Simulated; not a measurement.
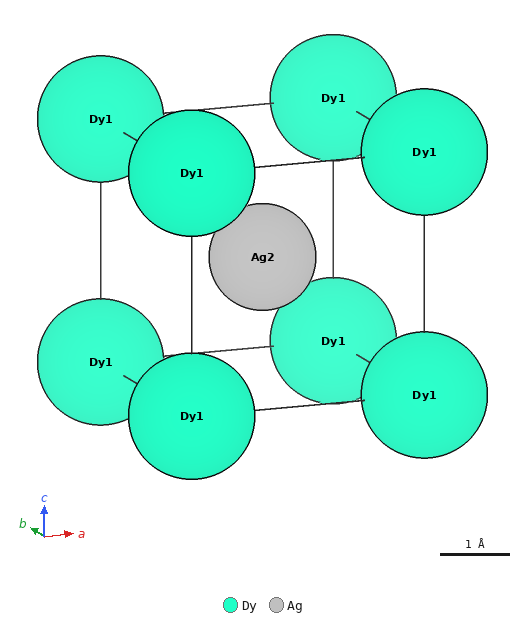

*The structure as given in the input (spheres-only view of the cell of the calculation, seen slightly off an axis; atoms are numbered from 1 in the order of the input).*

## DyAg: single-point calculation (part 1 of 2)

The run: single-point calculation of DyAg (Pm-3m, 2 atoms in the cell). Method and program: DFT LDA+U by linear response, scalar-relativistic, plane waves, PAW.

The run did not end well. It belongs to a series of runs on one base structure; here: U by linear-response. Figures and captions count atoms from 1; the log counts them from 0 in places.

**Log**
```
Warning: output.stress: scf.convergence.dr2_threshold = 1e-7 eV (the SCF's general default) is looser than the 2e-10 eV advised for a printed stress (1e-10 eV for each atom of the cell: 2). What an SCF threshold leaves in a stress goes as its square root, and in the free energy as the threshold itself, and one threshold admits the most on a small cell: of the crystals measured, under no hybrid functional and no lock of the moments, on runs that ended without the residual-converged pass, on stresses that held no estimate of that error, the worst erred by over 100 MPa in a component at 1e-7 eV an atom and by under 5 at 1e-10. Set scf.convergence.dr2_threshold to 2e-10 eV or tighter. The threshold is an SCF's pass mark: one that does not reach it within its budget of iterations ends unconverged, or closes short of it on a stop that the run arms, and scf.convergence.dr2_threshold's page says what that costs each kind of run
Warning: checkpoint.read: basis.xc_grid differs: saved 2, current 1 (points along each axis for each point of the dense box; where the key is left out runs that use forces, runs that use the stress, dielectric runs by a finite field, finite-displacement phonons, runs of phonons.displacement_patterns under a GGA or a meta-GGA, phonons by method: dfpt, dielectric runs by the response, runs on support functions, runs on PAW files under a meta-GGA or a hybrid on one, runs at kind: all_electron or under a hybrid on a GGA, runs under a text's formulas of a gradient, and runs on PAW files that evaluate rPW86 or Becke's exchange or LYP's correlation can take a finer level, which can go by the root key accuracy; a number is taken as typed: the saved number, typed, holds this deck to the state's level, where the deck is accepted there); the SCF iterates at this deck's level from the saved density; a trajectory continued from that state goes on on another energy surface; basis.xc_grid: 2, typed and accepted, keeps it on the saved one
Warning: checkpoint.read: hamiltonian.xc differs: saved pbe, current lda; the SCF iterates under this deck's functional from the saved state
Warning: checkpoint.read: the saved state's DFT+U term is not this run's: `term`: saved at its own U and V, current at U and V computed by this input's settings. As far as this difference goes, the run starts from the state. It converges under its own deck, and can end on the saved state's solution where another lies lower in energy: compare its result with that of a run that reads no state
checkpoint.read: the saved state is not known to keep all of this run's symmetry; the run is made under 12 of its 48 symmetry operations, on 65 k-points of its mesh in the place of 35
Dy: projections on atomic orbitals take those of the free atom [Kr 4d10] 4f10 5s2 5p6 5d0 6s2, of charge +0.00 (hamiltonian.pseudopotentials.projection_atoms); the dataset's partial waves leave at most 3.1e-4 of an orbital's norm unspanned inside its sphere
Ag: projections on atomic orbitals take those of the free atom [Ar 3d10] 4s2 4p6 4d10 5s1, of charge +0.00 (hamiltonian.pseudopotentials.projection_atoms); the dataset's partial waves leave at most 1.2e-5 of an orbital's norm unspanned inside its sphere
Engine: dft, x86_64-unknown-linux-gnu
Pseudopotentials: kind: paw
Pseudopotential: Dy, paw, valence charge 20, recommended cutoff 420 eV (normal), Dy.paw
Pseudopotential: Ag, paw, valence charge 19, recommended cutoff 420 eV (normal), Ag.paw
Functional definition: SPW92
  exchange = slater_x
  correlation = pw_c
davidson cushion auto → off  (block headroom 5 ≥ Hubbard manifold empty extent 3; pin scf.eigensolver.cushion to override)
LR-U cycle 1: input U_eff = [6.000] eV
Crystal: 2 atoms, lattice volume = 47.556 Å³
Basis set: ecut = 420 eV, 925 PW (Γ)
Bands: 27, of which v1, the nominal top of the filled ones, is band 20 counted from 1 (19 counted from 0)
Symmetry: 12 space group operations
k-points: 65 of 512
Non-local potential: Dy, projectors of the file, l = 0: 3, l = 1: 2, l = 2: 2, l = 3: 3
Non-local potential: Ag, projectors of the file, l = 0: 3, l = 1: 2, l = 2: 2, l = 3: 1
PAW form: soft (Blöchl's): semilocal exchange-correlation on the pseudo side does not see the compensation charge
PAW frozen core: Dy, regenerated for the run's functional, and the local potential with it (the file was generated under x = pbe(κ = 0.804, μ = 0.2195149727645171), c = pbe(β = 0.06672455060314922))
PAW frozen core: Ag, regenerated for the run's functional, and the local potential with it (the file was generated under x = pbe(κ = 0.804, μ = 0.2195149727645171), c = pbe(β = 0.06672455060314922))
PAW one-centre angular grid: Dy, 590 points (default); XC on 64 Gauss nodes
PAW one-centre angular grid: Ag, 590 points (default); XC on 64 Gauss nodes
Initial density: read from a saved state, or passed on in memory by an earlier SCF of this step, an earlier step, the calling program or the single point that the run made first
Starting moments: Σ|m| = 5 μB on 1 of 2 sites; this step starts from the density that it was given
Initial wavefunctions: pseudopotential atomic-orbital guess
Functional: x = slater, c = lda
iter 1 solved again at ethr=5.92e-5 eV; its pass at ethr=1.00e-1 eV (dr2=2.31e-2 eV) is discarded
SCF iter   1: F=—  HF=-17848.244070 eV  |F-HF|=—  |Δ(HF+E_count)|=         —  Δρ=4.20e-3 (↑3.93e-3 ↓4.20e-3)  dr2=2.82e-2  dr2_m=2.79e-4  M=5.207 μB ∫|m|=5.217 μB  β_m=0.30  ethr=5.92e-5  ⟨swp⟩=6.9  Hψ=23482  notcnv=5
preconditioner: auto → Kerker (q_TF=auto, 2.640 Å⁻¹)  [metal: Δε(μ)=0.026 eV  Ē_g=11.591 eV  σ=0.050 eV  W_gap=0.28  n_scr=18 (ndim 8)  ℏωp=29.0 eV  f_vac=0.000  D(μ)=1.98/eV (n_scr^D=18)]
spin=Collinear: Kerker preconditioning applied to the charge; magnetization (m = ρ↑ − ρ↓) channel mixes plain (no charge-response kernel on spin).
SCF iter   2: F=—  HF=-17848.238769 eV  |F-HF|=—  |Δ(HF+E_count)|=   5.30e-3  Δρ=2.16e-3 (↑2.02e-3 ↓2.16e-3)  dr2=6.06e-3  dr2_m=1.12e-4  M=5.207 μB ∫|m|=5.216 μB  β_m=0.41  ethr=5.92e-5  ⟨swp⟩=2.9  Hψ=6942  notcnv=0  defer=4
iter 3 solved again at ethr=8.63e-7 eV; its pass at ethr=1.55e-5 eV (dr2=3.36e-4 eV) is discarded
SCF iter   3: F=—  HF=-17848.237777 eV  |F-HF|=—  |Δ(HF+E_count)|=   9.92e-4  Δρ=8.08e-4 (↑7.95e-4 ↓8.08e-4)  dr2=3.25e-4  dr2_m=2.74e-5  M=5.207 μB ∫|m|=5.215 μB  β_m=0.62  ethr=8.63e-7  ⟨swp⟩=3.9  Hψ=13615  notcnv=0  defer=1
SCF iter   4: F=—  HF=-17848.237828 eV  |F-HF|=—  |Δ(HF+E_count)|=   5.15e-5  Δρ=1.92e-4 (↑1.92e-4 ↓1.87e-4)  dr2=3.56e-5  dr2_m=4.75e-7  M=5.207 μB ∫|m|=5.215 μB  β_m=0.62  ethr=8.34e-7  ⟨swp⟩=2.6  Hψ=6165  notcnv=0  defer=1
SCF iter   5: F=—  HF=-17848.237831 eV  |F-HF|=—  |Δ(HF+E_count)|=   2.78e-6  Δρ=6.00e-5 (↑6.00e-5 ↓5.57e-5)  dr2=5.05e-6  dr2_m=1.93e-7  M=5.207 μB ∫|m|=5.215 μB  β_m=0.74  ethr=9.14e-8  ⟨swp⟩=3.5  Hψ=7983  notcnv=0  defer=1
SCF iter   6: F=—  HF=-17848.237832 eV  |F-HF|=—  |Δ(HF+E_count)|=   4.21e-7  Δρ=2.64e-5 (↑2.59e-5 ↓2.64e-5)  dr2=1.04e-6  dr2_m=2.20e-9  M=5.207 μB ∫|m|=5.215 μB  β_m=0.81  ethr=1.29e-8  ⟨swp⟩=3.1  Hψ=7189  notcnv=0  defer=2
SCF iter   7: F=—  HF=-17848.237831 eV  |F-HF|=—  |Δ(HF+E_count)|=   2.37e-7  Δρ=8.43e-6 (↑8.43e-6 ↓8.02e-6)  dr2=1.51e-7  dr2_m=2.29e-9  M=5.207 μB ∫|m|=5.215 μB  β_m=0.85  ethr=2.66e-9  ⟨swp⟩=3.5  Hψ=6985  notcnv=0  defer=1
SCF iter   8: F=—  HF=-17848.237831 eV  |F-HF|=—  |Δ(HF+E_count)|=   1.94e-8  Δρ=1.83e-6 (↑1.83e-6 ↓1.75e-6)  dr2=5.83e-9  dr2_m=4.05e-10  M=5.207 μB ∫|m|=5.215 μB  β_m=0.93  ethr=3.88e-10  ⟨swp⟩=3.6  Hψ=6445  notcnv=0
SCF iter   9: F=—  HF=-17848.237831 eV  |F-HF|=—  |Δ(HF+E_count)|=   1.38e-9  Δρ=9.10e-7 (↑9.10e-7 ↓6.67e-7)  dr2=7.91e-10  dr2_m=1.57e-11  M=5.207 μB ∫|m|=5.215 μB  β_m=0.96  ethr=1.50e-11  ⟨swp⟩=4.3  Hψ=9355  notcnv=0
SCF iter  10: F=—  HF=-17848.237831 eV  |F-HF|=—  |Δ(HF+E_count)|=  1.38e-10  Δρ=1.90e-7 (↑1.28e-7 ↓1.90e-7)  dr2=4.02e-11  dr2_m=1.29e-12  M=5.207 μB ∫|m|=5.215 μB  β_m=0.94  ethr=2.03e-12  ⟨swp⟩=3.0  Hψ=7198  notcnv=0  defer=2
SCF iter  11: F=-17848.237831 eV  HF=-17848.237831 eV  |F-HF|=7.28e-12  |Δ(HF+E_count)|=  3.64e-12  Δρ=3.41e-8 (↑3.41e-8 ↓2.44e-8)  dr2=9.82e-13  dr2_m=4.70e-14  M=5.207 μB ∫|m|=5.215 μB  ethr=1.00e-12  ⟨swp⟩=2.1  Hψ=6065  notcnv=0
SCF 1 converged in 11 iterations: F = -17848.237831 eV  dr2 = 9.82e-13
  greatest PAW one-centre occupation: 1.003 electrons in one spin orbital (limit 2), on the Ag atom at site 1 (counted from 0), in its partial waves of l = 0
LR-U reference ψ shed before the perturbed-orbit SCFs — 0.05 GiB of wavefunction and exchange-operator storage released
NSCF: frozen V_eff on 65 k-points
NSCF: frozen V_eff on 300 k-points
DFPT response loops at q = (0, 0, -0.5) (fractional): preconditioner auto → Kerker (q_TF=auto, 2.640 Å⁻¹) (partly filled bands, converged f_vac=0.000); β = 1.00, the filter's whole step (`scf.mixing.beta` (0.30) is not read by the response loops under this deck's `scf.mixing.preconditioner`; to damp them name `kerker` or `kerker_dos`, under which they read `scf.mixing.beta`, and type it under 1.00, their step now; both keys bind the ground state too); Broyden in place of MSR1
NSCF: frozen V_eff on 300 k-points
DFPT response loops at q = (0, -0.5, -0.5) (fractional): mixed as the last ones told, above
NSCF: frozen V_eff on 65 k-points
DFPT response loops at q = (0, 0, 0) (fractional): mixed as the last ones told, above
NSCF: frozen V_eff on 130 k-points
DFPT response loops at q = (-0.5, -0.5, -0.5) (fractional): mixed as the last ones told, above
LR-U cycle 1: largest |computed − input| of the U and V asked for = 4.3641 eV
LR-U result after 1 cycle(s), on the 2×2×2 q mesh at shift [0, 0, 0]:
  orbit [0]: n₀ = 8.9981, χ₀ = -0.0427 eV⁻¹, χ = -0.0399 eV⁻¹, U = 1.636 eV (written back: yes)
  q = [0.0000, 0.0000, 0.0000], weight 0.1250: sites [0] shifted on 65 pairs of k-points with 27 bands, 6 passes, the loops' stops and last bands leave some 5.4e-6 eV⁻¹ in χ
  q = [0.0000, 0.0000, -0.5000], weight 0.3750: sites [0] shifted on 150 pairs of k-points with 27 bands, 6 passes, the loops' stops and last bands leave some 5.1e-6 eV⁻¹ in χ
  q = [0.0000, -0.5000, -0.5000], weight 0.3750: sites [0] shifted on 150 pairs of k-points with 27 bands, 6 passes, the loops' stops and last bands leave some 4.7e-6 eV⁻¹ in χ
  q = [-0.5000, -0.5000, -0.5000], weight 0.1250: sites [0] shifted on 65 pairs of k-points with 27 bands, 6 passes, the loops' stops and last bands leave some 4.1e-6 eV⁻¹ in χ
SCF iter   1: F=—  HF=-17850.341832 eV  |F-HF|=—  |Δ(HF+E_count)|=         —  Δρ=2.70e-1 (↑2.36e-2 ↓2.70e-1)  dr2=2.83e1  dr2_m=7.99e0  M=3.242 μB ∫|m|=3.296 μB  β_m=0.30  ethr=3.10e-3  ⟨swp⟩=4.8  Hψ=15251  notcnv=0
preconditioner: auto → Kerker (q_TF=auto, 2.640 Å⁻¹)  [metal: Δε(μ)=0.003 eV  Ē_g=10.396 eV  σ=0.050 eV  W_gap=0.04  n_scr=18 (ndim 8)  ℏωp=29.0 eV  f_vac=0.000  D(μ)=7.58/eV (n_scr^D=122)]
spin=Collinear: Kerker preconditioning applied to the charge; magnetization (m = ρ↑ − ρ↓) channel mixes plain (no charge-response kernel on spin).
SCF iter   2: F=—  HF=-17853.906665 eV  |F-HF|=—  |Δ(HF+E_count)|=    3.56e0  Δρ=3.69e-1 (↑5.16e-2 ↓3.69e-1)  dr2=5.93e1  dr2_m=1.20e1  M=7.009 μB ∫|m|=7.045 μB  β_m=0.16  ethr=3.10e-3  ⟨swp⟩=4.5  Hψ=10066  notcnv=0  defer=158
SCF iter   3: F=—  HF=-17849.071720 eV  |F-HF|=—  |Δ(HF+E_count)|=    4.83e0  Δρ=5.03e-2 (↑1.23e-2 ↓5.03e-2)  dr2=1.28e0  dr2_m=1.76e-1  M=5.153 μB ∫|m|=5.161 μB  β_m=0.20  ethr=3.10e-3  ⟨swp⟩=3.9  Hψ=9229  notcnv=0  defer=111
SCF iter   4: F=—  HF=-17848.715564 eV  |F-HF|=—  |Δ(HF+E_count)|=   3.56e-1  Δρ=4.31e-3 (↑4.31e-3 ↓4.08e-3)  dr2=8.45e-3  dr2_m=4.27e-3  M=4.793 μB ∫|m|=4.809 μB  β_m=0.31  ethr=3.10e-3  ⟨swp⟩=2.5  Hψ=6608  notcnv=0  defer=158
SCF iter   5: F=—  HF=-17848.752630 eV  |F-HF|=—  |Δ(HF+E_count)|=   3.71e-2  Δρ=7.53e-2 (↑5.82e-3 ↓7.53e-2)  dr2=2.35e0  dr2_m=6.00e-1  M=4.321 μB ∫|m|=4.327 μB  β_m=0.31  ethr=2.17e-5  ⟨swp⟩=3.0  Hψ=8374  notcnv=0  defer=147
SCF iter   6: F=—  HF=-17848.663770 eV  |F-HF|=—  |Δ(HF+E_count)|=   8.89e-2  Δρ=1.70e-2 (↑2.17e-3 ↓1.70e-2)  dr2=7.96e-2  dr2_m=3.53e-2  M=4.793 μB ∫|m|=4.812 μB  β_m=0.65  ethr=2.17e-5  ⟨swp⟩=3.0  Hψ=7795  notcnv=0  defer=164
SCF iter   7: F=—  HF=-17848.668416 eV  |F-HF|=—  |Δ(HF+E_count)|=   4.65e-3  Δρ=6.27e-3 (↑1.37e-3 ↓6.27e-3)  dr2=9.72e-3  dr2_m=5.20e-3  M=4.791 μB ∫|m|=4.801 μB  β_m=0.83  ethr=2.17e-5  ⟨swp⟩=2.4  Hψ=6851  notcnv=0  defer=164
SCF iter   8: F=—  HF=-17848.671738 eV  |F-HF|=—  |Δ(HF+E_count)|=   3.32e-3  Δρ=9.45e-4 (↑2.80e-4 ↓9.45e-4)  dr2=2.29e-4  dr2_m=9.92e-5  M=4.792 μB ∫|m|=4.801 μB  β_m=0.91  ethr=2.17e-5  ⟨swp⟩=2.2  Hψ=5802  notcnv=0  defer=164
SCF iter   9: F=—  HF=-17848.672496 eV  |F-HF|=—  |Δ(HF+E_count)|=   7.58e-4  Δρ=3.65e-3 (↑2.80e-4 ↓3.65e-3)  dr2=4.93e-3  dr2_m=1.56e-3  M=4.793 μB ∫|m|=4.806 μB  β_m=0.91  ethr=5.88e-7  ⟨swp⟩=2.0  Hψ=6077  notcnv=0  defer=164
SCF iter  10: F=—  HF=-17848.672755 eV  |F-HF|=—  |Δ(HF+E_count)|=   2.59e-4  Δρ=4.04e-3 (↑3.87e-4 ↓4.04e-3)  dr2=6.07e-3  dr2_m=1.92e-3  M=4.793 μB ∫|m|=4.806 μB  β_m=0.94  ethr=5.88e-7  ⟨swp⟩=1.0  Hψ=3509  notcnv=0  defer=164
SCF iter  11: F=—  HF=-17848.672945 eV  |F-HF|=—  |Δ(HF+E_count)|=   1.90e-4  Δρ=1.87e-3 (↑2.53e-4 ↓1.87e-3)  dr2=1.54e-3  dr2_m=3.44e-4  M=4.793 μB ∫|m|=4.803 μB  β_m=0.90  ethr=5.88e-7  ⟨swp⟩=2.0  Hψ=5481  notcnv=0  defer=164
SCF iter  12: F=—  HF=-17848.672870 eV  |F-HF|=—  |Δ(HF+E_count)|=   7.46e-5  Δρ=1.26e-3 (↑1.43e-4 ↓1.26e-3)  dr2=6.55e-4  dr2_m=1.68e-4  M=4.793 μB ∫|m|=4.803 μB  β_m=0.80  ethr=5.88e-7  ⟨swp⟩=2.4  Hψ=5138  notcnv=0  defer=164
SCF iter  13: F=—  HF=-17848.672852 eV  |F-HF|=—  |Δ(HF+E_count)|=   1.85e-5  Δρ=1.06e-3 (↑1.19e-4 ↓1.06e-3)  dr2=4.23e-4  dr2_m=1.27e-4  M=4.792 μB ∫|m|=4.803 μB  β_m=0.90  ethr=5.88e-7  ⟨swp⟩=1.0  Hψ=3346  notcnv=0  defer=164
SCF iter  14: F=—  HF=-17848.672834 eV  |F-HF|=—  |Δ(HF+E_count)|=   1.73e-5  Δρ=1.08e-4 (↑1.11e-5 ↓1.08e-4)  dr2=2.99e-6  dr2_m=1.37e-6  M=4.792 μB ∫|m|=4.802 μB  β_m=0.95  ethr=5.88e-7  ⟨swp⟩=2.2  Hψ=4484  notcnv=0  defer=164
SCF iter  15: F=—  HF=-17848.672829 eV  |F-HF|=—  |Δ(HF+E_count)|=   5.80e-6  Δρ=1.48e-5 (↑1.48e-5 ↓9.82e-6)  dr2=1.32e-7  dr2_m=3.75e-8  M=4.792 μB ∫|m|=4.802 μB  β_m=0.94  ethr=7.66e-9  ⟨swp⟩=2.1  Hψ=5533  notcnv=0  defer=164
SCF iter  16: F=—  HF=-17848.672829 eV  |F-HF|=—  |Δ(HF+E_count)|=   4.58e-7  Δρ=6.88e-5 (↑5.22e-6 ↓6.88e-5)  dr2=2.07e-6  dr2_m=4.61e-7  M=4.792 μB ∫|m|=4.802 μB  β_m=0.94  ethr=2.56e-10  ⟨swp⟩=14.7  Hψ=27747  notcnv=0
SCF iter  17: F=-17848.672829 eV  HF=-17848.672829 eV  |F-HF|=1.71e-10  |Δ(HF+E_count)|=   1.77e-7  Δρ=3.52e-6 (↑1.87e-6 ↓3.52e-6)  dr2=4.47e-9  dr2_m=2.30e-9  M=4.792 μB ∫|m|=4.802 μB  ethr=2.56e-10  ⟨swp⟩=7.4  Hψ=23249  notcnv=0
SCF 2 converged in 17 iterations: F = -17848.672829 eV  dr2 = 4.47e-9
[... from here on the iterations of each SCF are left out, up to the last one ...]
Symmetry: 4 space group operations
k-points: 150 of 512
Initial wavefunctions: those read from a saved state, or passed on in memory by an earlier step or the calling program
preconditioner: auto → Kerker (q_TF=auto, 2.640 Å⁻¹)  [metal: Δε(μ)=0.012 eV  Ē_g=10.233 eV  σ=0.050 eV  W_gap=0.14  n_scr=18 (ndim 8)  ℏωp=29.0 eV  f_vac=0.000  D(μ)=7.56/eV (n_scr^D=122)]
spin=Collinear: Kerker preconditioning applied to the charge; magnetization (m = ρ↑ − ρ↓) channel mixes plain (no charge-response kernel on spin).
SCF 3 converged in 13 iterations: F = -17848.742682 eV  dr2 = 4.71e-9
preconditioner: auto → Kerker (q_TF=auto, 2.640 Å⁻¹)  [metal: Δε(μ)=0.007 eV  Ē_g=10.213 eV  σ=0.050 eV  W_gap=0.08  n_scr=18 (ndim 8)  ℏωp=29.0 eV  f_vac=0.000  D(μ)=5.06/eV (n_scr^D=80)]
spin=Collinear: Kerker preconditioning applied to the charge; magnetization (m = ρ↑ − ρ↓) channel mixes plain (no charge-response kernel on spin).
SCF 4 converged in 2 iterations: F = -17848.742682 eV  dr2 = 1.49e-9
Symmetry: 2 space group operations
k-points: 260 of 512
iter 1 solved again at ethr=3.82e-12 eV; its pass at ethr=2.56e-6 eV (dr2=1.49e-9 eV) is discarded
```

Timing: the run behind this (2 atoms in its input) was stopped at its time limit after 3.8 min of wall time on 4 threads of AMD EPYC 9R14 (Zen 4). Command: `dft run input.yaml --threads 4 --pin off --max-ram 6144MiB --backend cpu --events-out ev --progress --plain --runs-dir out`. The host was shared with other jobs. The program was a development build.
